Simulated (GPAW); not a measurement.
# Eigenchannels: H₂ in line between two Au chains

The transmission of H₂ in line between two Au chains is taken apart here into eigenchannels, independent ways through the junction (PBE in GPAW, DZP basis). They are numbered by size at each energy, so that one number can stand for different waves at different energies. The atoms stand where they were built, without relaxation. Spin–orbit coupling is left out. Both spins are treated alike.

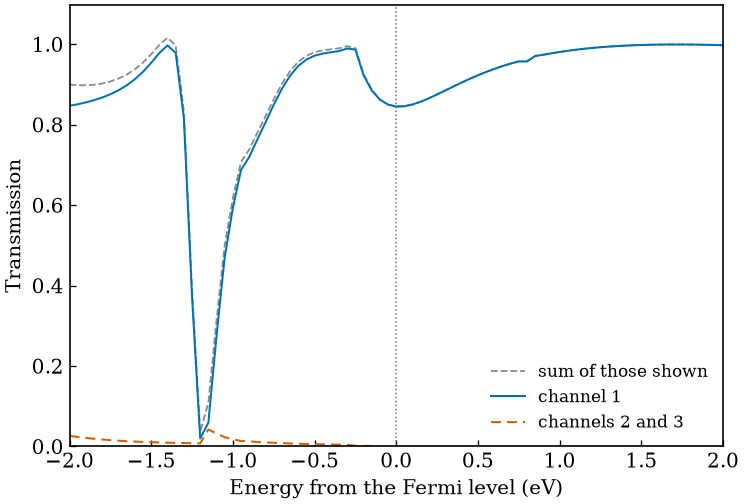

At the Fermi level channel 1, channel 2 and channel 3 pass 0.85, 0.00 and 0.00 of an electron wave for each spin; at low temperature practically all the current takes one of them. The leads are straight, evenly spaced chains, which a free chain of such atoms needn't be.

Values given without a source come from calculations.

The run (GPAW, transmission, PBE, LCAO, HAu5, 12 atoms, k-mesh 1×1×3, basis dzp, transverse mesh 1×1) took 64 s on 1 thread of Intel Xeon Platinum 8488C (Sapphire Rapids), shared host.
